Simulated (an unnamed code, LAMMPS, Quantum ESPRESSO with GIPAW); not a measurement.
# Si3B2Li10O14: which units give the 29Si lines?

The model is a borosilicate glass of 29 atoms, Si3B2Li10O14, relaxed by DFT. Its 29Si parameters were calculated by GIPAW (PBE, shifts against TMS).

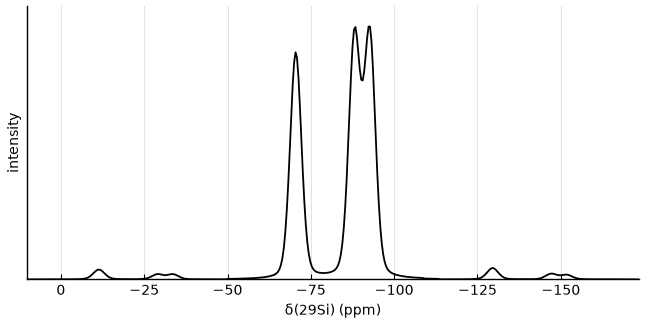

Simulated spectrum: 29Si MAS at 10 kHz, 20 T (169.3 MHz), lines broadened by 4 ppm; rigid lattice, with dipolar and J couplings left out. Well-separated maxima, weaker and overlapping ones left out (ppm: height): -70.4: 0.90, -88.4: 1.00, -92.8: 1.00. Spinning sidebands lie 59 ppm apart.

```tsv
line	δ_iso (ppm)	span on the shift scale (ppm)
1	-70.5	82.3
2	-88.1	57.5
3	-92.7	53.1
```

**Question.** What surrounds the Si atoms behind each line?

In the model: Q1: line 1; Q2: line 2; Q3: line 3. Some classes lie closer than the error of the calculation, or overlap, so these parameters alone don't settle every line.

```tsv
atom	surroundings	further	mean bond (Å)	bridge angle (°)	δ_iso (ppm)
Si3	Q1	next 1 B	1.654	128	-70.5
Si1	Q2	next 1 B, 1 Si	1.653	152	-88.1
Si2	Q3	next 2 B, 1 Si	1.642	143	-92.7
```

The mean 29Si shift falls with the number of bridging anions, by 5 to 18 ppm per bridge from Q1 to Q3, the order on which Qn assignments rest, though with so few atoms angles weigh in as well. A cell this small, quenched at 50 K/ps, samples local units but gives no reliable shares of them. The cell's shape was held, which leaves principal stresses that differ by up to 5.6 GPa. The response used a single k-point, (¼, ¼, ¼). In tests on three oxide cells of about 25 atoms that left errors of 1 to 3.5 ppm on Si and Al, under 1 ppm on B, Li and H and 5 to 12 ppm on O (r.m.s., against a shifted 2×2×2 mesh); other nuclei were not tested. Spans missed by up to 10 ppm on Si and Al and by tens of ppm on O, so none are given for anions. The reference line of 29Si has a scatter of 1.5 ppm.

Measured cost of this study's runs, whether or not they are used above (PBE, Li10Si3B2O14, 29 atoms, k-mesh 1×1×1, cutoff 50 Ry), all on 4 MPI ranks of Arm Neoverse V2, shared host:

| program | run | wall time |
| --- | --- | --- |
| Quantum ESPRESSO's pw.x | SCF | 48 s |
| Quantum ESPRESSO's gipaw.x | NMR shieldings | 5.4 min |

Each time is that of one step. Some steps read the files of earlier runs, which need not all be listed here.

[Logs are printed without paths, hosts, clocks, repeated set-up lines and the standing remarks that a program may print on its own settings, such as how far it seeks lower states.]

[Hosts, paths, dates, database ids (printed as entryN), source tags and the programs' standing remarks are cut or masked in the printed files.]

[Where a shifted k mesh is named, it is that of the shielding runs; field gradients and relaxations by the unnamed code can have run on the unshifted mesh.]

[This study's Quantum ESPRESSO runs used a patched development version (8.0dev).]
